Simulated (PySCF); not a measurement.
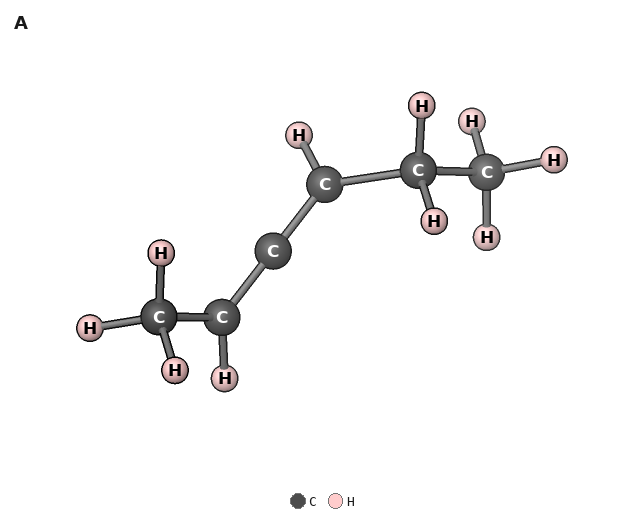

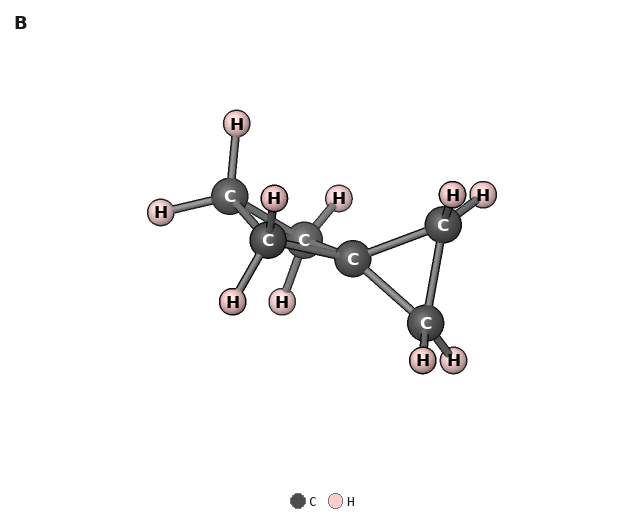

2 stationary structures of one formula. Geometries: PBE0-D3(BJ)/def2-SVP. Electronic energies: PBE0-D3(BJ)/def2-SVP (PySCF 2.14.0), without zero-point energy. No frequency run is at hand to confirm each as a minimum. Each is one conformer, not always the lowest.

**Are they conformers, stereoisomers or constitutional isomers?**

They are constitutional isomers of C6H10: A `CC=C=CCC`, B `C1CC2(C1)CC2`.

**Which structure is the most stable?**

B is lowest; A lies 26.7 kJ/mol above it.

Run times: of two timed runs behind this (PBE0-D3(BJ)/def2-SVP geometry optimisation; inputs of 16 atoms), the shorter took 21 s of wall time and the longer 61 s, on one thread (processor not recorded).
